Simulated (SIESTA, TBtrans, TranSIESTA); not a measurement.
# Green-function transport: Pd(111) with the stacking steps -, first of a series, part 3 of 4

Aim: the trend of the conductance over a series that starts from Pd(111) with the stacking steps -. The current runs along the third cell vector; the first and last atoms are layers of the leads.

SIESTA 5.4.2, TranSIESTA 5.4.2 and TBtrans 5.4.2; PBE, numerical atomic orbitals (DZP), PseudoDojo norm-conserving files converted to PSML; Green functions with half-infinite leads (the session's first sound run).

So far, conductance (G₀): step 4 (T(E) at 0 V, 14 atoms, case reversed stacking steps 1) 0.849; step 6 (16 atoms, case reversed stacking steps 2) 0.928; step 8 (15 atoms, case reversed stacking steps 3) 0.865.

In doubt: a PseudoDojo file used here is known to give poor structures and forces, which bears on pressures, cells, forces and phonons.

## (9) The junction at zero bias, 17 atoms, case reversed stacking steps 4

This step: PBE, numerical atomic orbitals (DZP), PseudoDojo norm-conserving files converted to PSML; open system by non-equilibrium Green functions (TranSIESTA 5.4.2).

System of this step: Pd(111) with the stacking steps - - - -. The cell holds 17 atoms: 17 Pd. Cell: a = 2.786 Å, b = 2.786 Å, c = 38.671 Å, α = 90.0°, β = 90.0°, γ = 60.0°. Regions: left electrode layer, 3 atoms (3 Pd); scattering region, 11 atoms (11 Pd); right electrode layer, 3 atoms (3 Pd). The structure's axis is c.

Changed here: reversed stacking steps 4.

The input, DEV.fdf:

```
SystemLabel DEV
NumberOfAtoms 17
NumberOfSpecies 1
%block ChemicalSpeciesLabel
  1 46 Pd
%endblock ChemicalSpeciesLabel
LatticeConstant 1.0 Ang
%block LatticeVectors
  2.786001 0.000000 0.000000
  1.393000 2.412747 0.000000
  0.000000 0.000000 38.670921
%endblock LatticeVectors
AtomicCoordinatesFormat Ang
%block AtomicCoordinatesAndAtomicSpecies
  0.000000 0.000000 1.137380 1
  1.393000 0.804249 3.412140 1
  2.786001 1.608498 5.686900 1
  0.000000 0.000000 7.961660 1
  1.393000 0.804249 10.236420 1
  2.786001 1.608498 12.511180 1
  1.393000 0.804249 14.785940 1
  0.000000 0.000000 17.060700 1
  2.786001 1.608498 19.335461 1
  1.393000 0.804249 21.610221 1
  2.786001 1.608498 23.884981 1
  0.000000 0.000000 26.159741 1
  1.393000 0.804249 28.434501 1
  2.786001 1.608498 30.709261 1
  0.000000 0.000000 32.984021 1
  1.393000 0.804249 35.258781 1
  2.786001 1.608498 37.533541 1
%endblock AtomicCoordinatesAndAtomicSpecies
XC.Functional GGA
XC.Authors PBE
PAO.BasisSize DZP
PAO.EnergyShift 0.01 Ry
PAO.SplitNorm 0.15
Mesh.Cutoff 300 Ry
ElectronicTemperature 300 K
Spin non-polarized
MaxSCFIterations 200
SCF.MustConverge true
SCF.DM.Tolerance 0.002
SCF.H.Tolerance 0.03 eV
TS.SCF.DM.Tolerance 0.0001
TS.SCF.H.Tolerance 2.205e-04 Ry
SCF.Mixer.Method Pulay
SCF.Mixer.Weight 0.05
SCF.Mixer.History 10
WriteMullikenPop 1
%block kgrid.MonkhorstPack
  10 0 0 0.0
  0 10 0 0.0
  0 0 2 0.0
%endblock kgrid.MonkhorstPack
%block TS.Elecs
  Left
  Right
%endblock TS.Elecs
%block TS.Elec.Left
  HS ELEC.TSHS
  DM-init bulk
  chemical-potential Left
  semi-inf-direction -A3
  electrode-position 1
  bulk true
  Eta 0.0001 eV
  Out-of-core true
  tbt.Out-of-core false
%endblock TS.Elec.Left
%block TS.Elec.Right
  HS ELEC.TSHS
  DM-init bulk
  chemical-potential Right
  semi-inf-direction +A3
  electrode-position end -1
  bulk true
  Eta 0.0001 eV
  Out-of-core true
  tbt.Out-of-core false
%endblock TS.Elec.Right
%block TS.ChemPots
  Left
  Right
%endblock TS.ChemPots
%block TS.ChemPot.Left
  mu V/2
  contour.eq
    begin
      C-Left
      T-Left
    end
%endblock TS.ChemPot.Left
%block TS.Contour.C-Left
  part circle
  from -110.0 eV + V/2 to -10 kT + V/2
  points 40
  method g-legendre
%endblock TS.Contour.C-Left
%block TS.Contour.T-Left
  part tail
  from prev to inf
  points 10
  method g-fermi
%endblock TS.Contour.T-Left
%block TS.ChemPot.Right
  mu -V/2
  contour.eq
    begin
      C-Right
      T-Right
    end
%endblock TS.ChemPot.Right
%block TS.Contour.C-Right
  part circle
  from -110.0 eV - V/2 to -10 kT - V/2
  points 40
  method g-legendre
%endblock TS.Contour.C-Right
%block TS.Contour.T-Right
  part tail
  from prev to inf
  points 10
  method g-fermi
%endblock TS.Contour.T-Right
TS.Elecs.Neglect.Principal true
TS.Contours.Eq.Pole 2.5 eV
%block TS.Contours.nEq
  neq
%endblock TS.Contours.nEq
%block TS.Contour.nEq.neq
  part line
  from -|V|/2 - 5 kT to |V|/2 + 5 kT
  delta 0.02 eV
  method mid-rule
%endblock TS.Contour.nEq.neq
Diag.ParallelOverK true
SaveElectrostaticPotential true
DM.UseSaveDM true
SolutionMethod transiesta
TS.Voltage 0 eV
TS.SCF.dQ.Converge false
TS.Contours.nEq.Eta 0.005 eV
```

Started as:

```console
$ OMP_NUM_THREADS=1 mpirun -n 4 siesta DEV.fdf > s3.scf0.out
```

What it wrote:

```text
[...]
initatomlists: Number of atoms, orbitals, and projectors:     17   323   306
siesta: k-grid: Number of k-points = 116
ts: Voltage                                         =    0.0000 Volts
Attempting to read DM, EDM from TSDE file... Failed...
Attempting to read DM from file... Failed...
InitMesh: MESH = 30 x 30 x 432 = 388800
[...]
iscf     Eharris(eV)        E_KS(eV)     FreeEng(eV)     dDmax    Ef(eV) dHmax(eV)
[...]
ts-scf:   46   -70267.332182   -70267.338380   -70267.338380  0.000354 -5.827102  0.004188
[...]
ts-scf:   48   -70267.334593   -70267.338643   -70267.338643  0.000279 -5.827102  0.006264
ts-q:   197.576    53.576     0.424    53.576     0.425  0.815E-03
ts-scf:   49   -70267.349234   -70267.343916   -70267.343916  0.000084 -5.827102  0.001386
[...]
SCF Convergence by DM+H criterion
max |DM_out - DM_in|         :     0.0000839694
max |H_out - H_in|      (eV) :     0.0013856922
     Q(TS) - Q(dev)          :     0.0008152925
SCF cycle converged after 49 iterations
Total charge                  [Q]  :    306.00082
Excess charge                [dQ]  :  8.15292E-04
siesta:         Total =  -62659.607377
siesta:         Fermi =      -5.827102
Job completed
```

It took 8.8 min on 4 MPI ranks of Arm Neoverse V1, shared host; peak memory 1 GiB.

The open region is not held to a fixed charge; it ends 8.1e-4 electron over neutrality, which is small.

## (10) T(E) at 0 V, 17 atoms, case reversed stacking steps 4

This step: PBE, numerical atomic orbitals (DZP), PseudoDojo norm-conserving files converted to PSML; open system by non-equilibrium Green functions (TBtrans 5.4.2).

The input, TBT.fdf:

```
TS.Voltage 0 eV
%block TBT.k
  18 0 0 0.0
  0 18 0 0.0
  0 0 1 0.0
%endblock TBT.k
%block TBT.Contour.line
  from -1.02 eV to 1.02 eV
  delta 0.04 eV
  method mid-rule
%endblock TBT.Contour.line
TBT.T.Bulk true
TBT.DOS.Gf true
TBT.T.Eig 0
TBT.Elecs.Eta 0.0001 eV
%include DEV.fdf
```

Started as:

```console
$ OMP_NUM_THREADS=1 mpirun -n 4 tbtrans TBT.fdf > s3.tbt0.out
```

What it wrote:

```text
[set-up: chosen lines alone; mixer, timer, moment and ruler lines and repeats of a warning are left out throughout]
                           *  WELCOME TO TBtrans  *
reinit: Reading from file TBT.fdf
reinit: System Label: DEV
tbt: Number of transport k-points = 164
tbt: Electronic temperature (reference)             =  300.0000 K
tbt: No applied bias
tbt:           >> Electrodes <<
tbt: >> Left
tbt:   Chemical shift                               =    0.000000 eV
tbt:   Electronic temperature                       =  300.000000 K
[...]
tbt:   Electronic temperature                       =  300.000000 K
tbt:   Electrode self-energy imaginary Eta          =  0.1000E-03 eV
ts:              >> TBtrans contour <<
 Left principal cell is perfect!
 Right principal cell is perfect!
Region (11): [A]-device
  [ 4 -- 14 ]
  [ 1 -- 3 ]
  [ 4 -- 6 ]
  [ 15 -- 17 ]
  [ 12 -- 14 ]
Region (5): [TRI] device region
tbt: [memory] sum of electrode and sparse: 6.410 MB
tbt: Estimated file size of DEV.TBT.nc: 10.411 MB
[...]
Currents (ensure entire Fermi function window):
Left -> Right, V [V] / I [A]:  0.00000     V /  0.00000     A
Left -> Right, V [V] / P [W]:  0.00000     V /  0.00000     W
```

It took 63 s on 4 MPI ranks; peak memory 0.19 GiB.

One spin. The transmission by energy, zero at the Fermi level:

| energy (eV) | transmission |
| --- | --- |
| -1.000 | 1.36 |
| -0.800 | 1.36 |
| -0.600 | 1.57 |
| -0.400 | 1.55 |
| -0.280 | 1.67 |
| -0.200 | 1.55 |
| 0.000 | 0.841 |
| 0.200 | 0.448 |
| 0.400 | 0.440 |
| 0.600 | 0.505 |
| 0.800 | 0.506 |
| 1.000 | 0.536 |

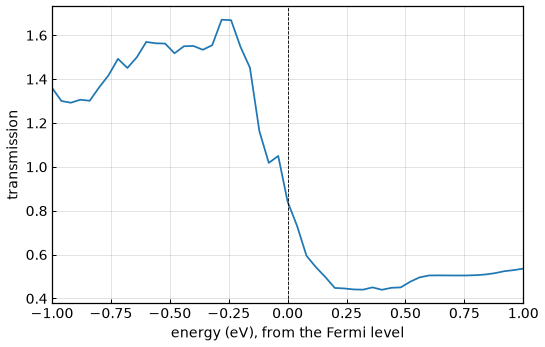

Transmission, plotted against energy.

The conductance is 0.858 G0, 1.0 % over that of the case reversed stacking steps 1. Per area that is a resistance of 0.00101 Ω µm², or 0.384 fΩ m² once the contact resistance of the lead's 1.383 channels (thermal mean) is taken off.

## (11) Self-consistent junction, 0 V, 19 atoms, case reversed stacking steps 5

This step: PBE, numerical atomic orbitals (DZP), PseudoDojo norm-conserving files converted to PSML; open system by non-equilibrium Green functions (TranSIESTA 5.4.2).

System of this step: Pd(111) with the stacking steps - - - - -. The cell holds 19 atoms: 19 Pd. Cell: a = 2.786 Å, b = 2.786 Å, c = 43.220 Å, α = 90.0°, β = 90.0°, γ = 60.0°. Regions: left electrode layer, 3 atoms (3 Pd); scattering region, 13 atoms (13 Pd); right electrode layer, 3 atoms (3 Pd). The structure's axis is c.

Changed here: reversed stacking steps 5.

Edit DEV.fdf of step 9 so:

```diff
@@ -1,3 +1,3 @@
 SystemLabel DEV
-NumberOfAtoms 17
+NumberOfAtoms 19
 NumberOfSpecies 1
@@ -10,3 +10,3 @@
   1.393000 2.412747 0.000000
-  0.000000 0.000000 38.670921
+  0.000000 0.000000 43.220441
 %endblock LatticeVectors
@@ -24,9 +24,11 @@
   1.393000 0.804249 21.610221 1
-  2.786001 1.608498 23.884981 1
-  0.000000 0.000000 26.159741 1
-  1.393000 0.804249 28.434501 1
-  2.786001 1.608498 30.709261 1
-  0.000000 0.000000 32.984021 1
-  1.393000 0.804249 35.258781 1
-  2.786001 1.608498 37.533541 1
+  0.000000 0.000000 23.884981 1
+  1.393000 0.804249 26.159741 1
+  2.786001 1.608498 28.434501 1
+  0.000000 0.000000 30.709261 1
+  1.393000 0.804249 32.984021 1
+  2.786001 1.608498 35.258781 1
+  0.000000 0.000000 37.533541 1
+  1.393000 0.804249 39.808301 1
+  2.786001 1.608498 42.083061 1
 %endblock AtomicCoordinatesAndAtomicSpecies
```

Started as:

```console
$ OMP_NUM_THREADS=1 mpirun -n 4 siesta DEV.fdf > s4.scf0.out
```

What it wrote:

```text
[...]
initatomlists: Number of atoms, orbitals, and projectors:     19   361   342
siesta: k-grid: Number of k-points = 116
ts: Voltage                                         =    0.0000 Volts
Attempting to read DM, EDM from TSDE file... Failed...
Attempting to read DM from file... Failed...
InitMesh: MESH = 30 x 30 x 480 = 432000
[...]
iscf     Eharris(eV)        E_KS(eV)     FreeEng(eV)     dDmax    Ef(eV) dHmax(eV)
[...]
ts-scf:   53   -77639.060381   -77639.059943   -77639.059943  0.000196 -5.831518  0.006250
[...]
ts-scf:   55   -77639.050893   -77639.052832   -77639.052832  0.000204 -5.831518  0.011075
ts-q:   233.575    53.576     0.424    53.576     0.425  0.434E-03
ts-scf:   56   -77639.068487   -77639.060643   -77639.060643  0.000087 -5.831518  0.001926
[...]
SCF Convergence by DM+H criterion
max |DM_out - DM_in|         :     0.0000871034
max |H_out - H_in|      (eV) :     0.0019262240
     Q(TS) - Q(dev)          :     0.0004336036
SCF cycle converged after 56 iterations
Total charge                  [Q]  :    342.00043
Excess charge                [dQ]  :  4.33604E-04
siesta:         Total =  -70031.324104
siesta:         Fermi =      -5.831518
Job completed
```

It took 11 min on 4 MPI ranks; peak memory 1.1 GiB.

The open region is not held to a fixed charge; it ends 4.3e-4 electron over neutrality, which is small.

## (12) T(E) at 0 V, 19 atoms, case reversed stacking steps 5

This step: PBE, numerical atomic orbitals (DZP), PseudoDojo norm-conserving files converted to PSML; open system by non-equilibrium Green functions (TBtrans 5.4.2).

TBT.fdf is that of step 10.

Started as:

```console
$ OMP_NUM_THREADS=1 mpirun -n 4 tbtrans TBT.fdf > s4.tbt0.out
```

What it wrote:

```text
[set-up: chosen lines alone; mixer, timer, moment and ruler lines and repeats of a warning are left out throughout]
                           *  WELCOME TO TBtrans  *
reinit: Reading from file TBT.fdf
reinit: System Label: DEV
tbt: Number of transport k-points = 164
tbt: Electronic temperature (reference)             =  300.0000 K
tbt: No applied bias
tbt:           >> Electrodes <<
tbt: >> Left
tbt:   Chemical shift                               =    0.000000 eV
tbt:   Electronic temperature                       =  300.000000 K
[...]
tbt:   Electronic temperature                       =  300.000000 K
tbt:   Electrode self-energy imaginary Eta          =  0.1000E-03 eV
ts:              >> TBtrans contour <<
 Left principal cell is perfect!
 Right principal cell is perfect!
Region (13): [A]-device
  [ 4 -- 16 ]
  [ 1 -- 3 ]
  [ 4 -- 6 ]
  [ 17 -- 19 ]
  [ 14 -- 16 ]
Region (5): [TRI] device region
tbt: [memory] sum of electrode and sparse: 7.030 MB
tbt: Estimated file size of DEV.TBT.nc: 11.624 MB
[...]
Currents (ensure entire Fermi function window):
Left -> Right, V [V] / I [A]:  0.00000     V /  0.00000     A
Left -> Right, V [V] / P [W]:  0.00000     V /  0.00000     W
```

Elapsed: 63 s, on 4 MPI ranks; peak memory 0.2 GiB.

One spin. Table of transmission by energy, zero at the Fermi level:

```
energy (eV)  transmission
     -1.000          1.30
     -0.880          1.37
     -0.760          1.47
     -0.640          1.39
     -0.520          1.50
     -0.400          1.54
     -0.280          1.67
     -0.160          1.41
     -0.040          1.01
      0.000         0.972
      0.040         0.728
      0.160         0.485
      0.280         0.425
      0.400         0.430
      0.520         0.507
      0.640         0.502
      0.760         0.513
      0.880         0.514
      1.000         0.547
```

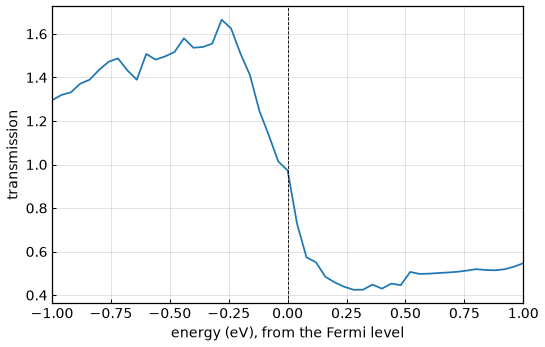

Transmission against energy.

The conductance is 0.904 G0, 6.4 % over that of the case reversed stacking steps 1. By hand: Mott's formula S = −(π²k²T/3e) d ln T/dE has the factor 7.33 µV/K × eV at 300 K; T(−0.05 eV) = 1.045 and T(+0.05 eV) = 0.6893 give a slope of -4.16 per eV and S ≈ 30.5 µV/K, against 27.0 from the full integral. Per area that is a resistance of 9.6e-4 Ω µm², or 0.333 fΩ m² once the contact resistance of the lead's 1.383 channels (thermal mean) is taken off.

## (13) Self-consistent junction, 0 V, 20 atoms, case reversed stacking steps 7

This step: PBE, numerical atomic orbitals (DZP), PseudoDojo norm-conserving files converted to PSML; open system by non-equilibrium Green functions (TranSIESTA 5.4.2).

System of this step: Pd(111) with the stacking steps - - - - - - -. The cell holds 20 atoms: 20 Pd. Cell: a = 2.786 Å, b = 2.786 Å, c = 45.495 Å, α = 90.0°, β = 90.0°, γ = 60.0°. Regions: left electrode layer, 3 atoms (3 Pd); scattering region, 14 atoms (14 Pd); right electrode layer, 3 atoms (3 Pd). The structure's axis is c.

Changed here: reversed stacking steps 7.

Edit DEV.fdf of step 11 so:

```diff
@@ -1,3 +1,3 @@
 SystemLabel DEV
-NumberOfAtoms 19
+NumberOfAtoms 20
 NumberOfSpecies 1
@@ -10,3 +10,3 @@
   1.393000 2.412747 0.000000
-  0.000000 0.000000 43.220441
+  0.000000 0.000000 45.495201
 %endblock LatticeVectors
@@ -25,10 +25,11 @@
   0.000000 0.000000 23.884981 1
-  1.393000 0.804249 26.159741 1
-  2.786001 1.608498 28.434501 1
-  0.000000 0.000000 30.709261 1
-  1.393000 0.804249 32.984021 1
-  2.786001 1.608498 35.258781 1
-  0.000000 0.000000 37.533541 1
-  1.393000 0.804249 39.808301 1
-  2.786001 1.608498 42.083061 1
+  2.786001 1.608498 26.159741 1
+  1.393000 0.804249 28.434501 1
+  2.786001 1.608498 30.709261 1
+  0.000000 0.000000 32.984021 1
+  1.393000 0.804249 35.258781 1
+  2.786001 1.608498 37.533541 1
+  0.000000 0.000000 39.808301 1
+  1.393000 0.804249 42.083061 1
+  2.786001 1.608498 44.357821 1
 %endblock AtomicCoordinatesAndAtomicSpecies
```

Started as:

```console
$ OMP_NUM_THREADS=1 mpirun -n 4 siesta DEV.fdf > s5.scf0.out
```

What it wrote:

```text
[...]
initatomlists: Number of atoms, orbitals, and projectors:     20   380   360
siesta: k-grid: Number of k-points = 116
ts: Voltage                                         =    0.0000 Volts
Attempting to read DM, EDM from TSDE file... Failed...
Attempting to read DM from file... Failed...
InitMesh: MESH = 30 x 30 x 480 = 432000
[...]
iscf     Eharris(eV)        E_KS(eV)     FreeEng(eV)     dDmax    Ef(eV) dHmax(eV)
[...]
ts-scf:   38   -81324.929802   -81324.930123   -81324.930123  0.000147 -5.829960  0.004293
[...]
ts-scf:   40   -81324.922465   -81324.926373   -81324.926373  0.000214 -5.829960  0.003841
ts-q:   251.576    53.576     0.425    53.576     0.425  0.569E-03
ts-scf:   41   -81324.927905   -81324.927130   -81324.927130  0.000043 -5.829960  0.001400
[...]
SCF Convergence by DM+H criterion
max |DM_out - DM_in|         :     0.0000430960
max |H_out - H_in|      (eV) :     0.0013997399
     Q(TS) - Q(dev)          :     0.0005685583
SCF cycle converged after 41 iterations
Total charge                  [Q]  :    360.00057
Excess charge                [dQ]  :  5.68558E-04
siesta:         Total =  -73717.190591
siesta:         Fermi =      -5.829960
Job completed
```

Wall time 9.7 min (4 MPI ranks); peak memory 1.1 GiB.

The open region is not held to a fixed charge; it ends 5.7e-4 electron over neutrality, which is small.

## (14) T(E) at 0 V, 20 atoms, case reversed stacking steps 7

This step: PBE, numerical atomic orbitals (DZP), PseudoDojo norm-conserving files converted to PSML; open system by non-equilibrium Green functions (TBtrans 5.4.2).

TBT.fdf is that of step 12.

Started as:

```console
$ OMP_NUM_THREADS=1 mpirun -n 4 tbtrans TBT.fdf > s5.tbt0.out
```

What it wrote:

```text
[set-up: chosen lines alone; mixer, timer, moment and ruler lines and repeats of a warning are left out throughout]
                           *  WELCOME TO TBtrans  *
reinit: Reading from file TBT.fdf
reinit: System Label: DEV
tbt: Number of transport k-points = 164
tbt: Electronic temperature (reference)             =  300.0000 K
tbt: No applied bias
tbt:           >> Electrodes <<
tbt: >> Left
tbt:   Chemical shift                               =    0.000000 eV
tbt:   Electronic temperature                       =  300.000000 K
[...]
tbt:   Electronic temperature                       =  300.000000 K
tbt:   Electrode self-energy imaginary Eta          =  0.1000E-03 eV
ts:              >> TBtrans contour <<
 Left principal cell is perfect!
 Right principal cell is perfect!
Region (14): [A]-device
  [ 4 -- 17 ]
  [ 1 -- 3 ]
  [ 4 -- 6 ]
  [ 18 -- 20 ]
  [ 15 -- 17 ]
Region (6): [TRI] device region
tbt: [memory] sum of electrode and sparse: 7.339 MB
tbt: Estimated file size of DEV.TBT.nc: 12.230 MB
[...]
Currents (ensure entire Fermi function window):
Left -> Right, V [V] / I [A]:  0.00000     V /  0.00000     A
Left -> Right, V [V] / P [W]:  0.00000     V /  0.00000     W
```

The job ended after 63 s (4 MPI ranks; peak memory 0.21 GiB).

One spin. Table of transmission by energy, zero at the Fermi level:

```
energy (eV)  transmission
     -1.000          1.30
     -0.880          1.31
     -0.760          1.45
     -0.640          1.46
     -0.520          1.49
     -0.400          1.55
     -0.280          1.63
     -0.160          1.50
     -0.040         0.913
      0.000         0.873
      0.040         0.778
      0.160         0.482
      0.280         0.407
      0.400         0.438
      0.520         0.468
      0.640         0.518
      0.760         0.505
      0.880         0.516
      1.000         0.547
```

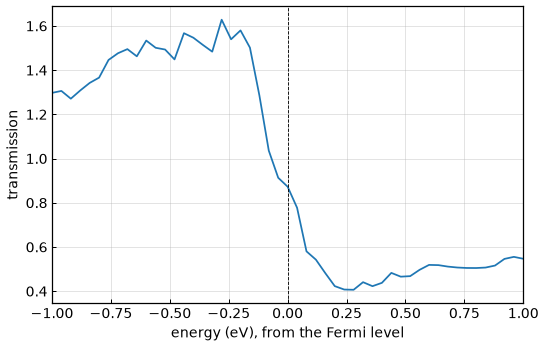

Transmission against energy.

The conductance is 0.852 G0, within 0.5 % of that of the case reversed stacking steps 1. By hand: Mott's formula S = −(π²k²T/3e) d ln T/dE has the factor 7.33 µV/K × eV at 300 K; T(−0.05 eV) = 0.9439 and T(+0.05 eV) = 0.7283 give a slope of -2.59 per eV and S ≈ 19.0 µV/K, against 22.4 from the full integral. Per area that is a resistance of 0.00102 Ω µm², or 0.391 fΩ m² once the contact resistance of the lead's 1.383 channels (thermal mean) is taken off.

(Part 3 of 4 ends here.)

[Logs are printed without paths, hosts, clocks, repeated set-up lines and the standing remarks that a program may print on its own settings, such as how far it seeks lower states.]

[Hosts, paths, dates, database ids (printed as entryN), source tags and the programs' standing remarks are cut or masked in the printed files.]

[The hand estimate by Mott's formula is printed only where it lies within 25 % of the full integral.]
